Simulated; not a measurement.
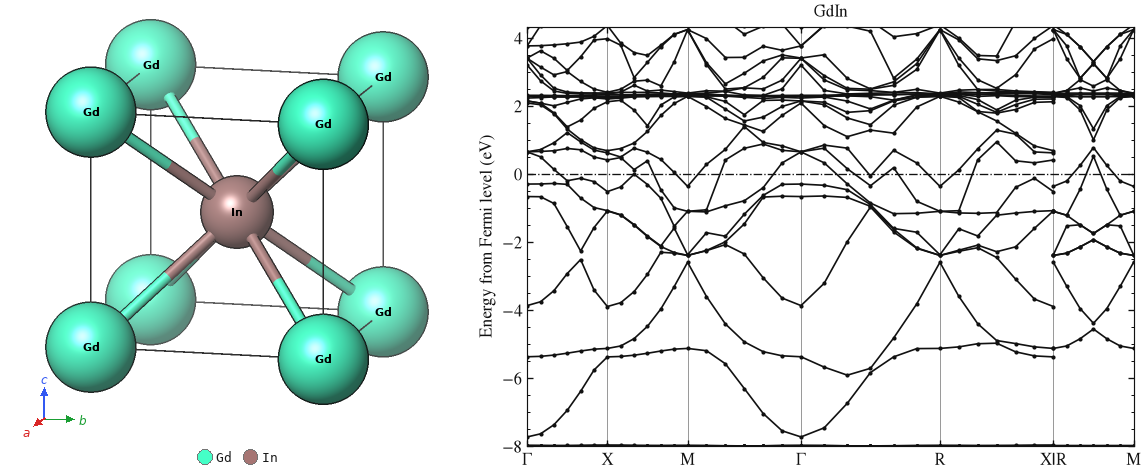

Band structure, beside the structure. Energies are counted from the Fermi level. The path has few k points, so lines between them are rough.

System: GdIn, space group Pm-3m (No. 221), 4 atoms in the cell, CsCl type.

```yaml
crystal:
  lattice:
    - [3.83000, 0.00000, 0.00000]
    - [0.00000, 3.83000, 0.00000]
    - [0.00000, 0.00000, 7.66000]
  atoms:
    - { symbol: Gd, position: [0.00000, 0.00000, 0.00000] }
    - { symbol: In, position: [0.50000, 0.50000, 0.25000] }
    - { symbol: Gd, position: [0.00000, 0.00000, 0.50000] }
    - { symbol: In, position: [0.50000, 0.50000, 0.75000] }
```

Level of theory: DFT PBE+U, scalar-relativistic, plane waves, PAW, Ueff = 5 eV on Gd f, spin-polarised, 8×8×4 k mesh, 420 eV cutoff, Gaussian smearing of 0.05 eV.

Does this material conduct, going by its bands?

A metal: bands cross the Fermi level along this path.

The run is spin-polarised and the atoms carry moments, yet one set of bands shows. Why?

The order is antiferromagnetic: the moments cancel, and along this path the two spins have the same bands.

Which levels at R lie nearest to the Fermi level?

At R the nearest levels lie 0.36 eV below and 2.28 eV above the Fermi level.

A lower state was found for this cell. Spin-orbit coupling is left out, which matters for Gd.

The run behind this (4 atoms in its input, 2 SCF iterations) took 2.2 min (wall time) on 4 threads of Intel Xeon Platinum 8488C (Sapphire Rapids), with a peak memory of 2.3 GiB. Command: `dft run input.yaml --threads 4 --pin off --max-ram 9216MiB --backend cpu --events-out ev --progress --plain --runs-dir out`. The host was shared, and the program was a development build.
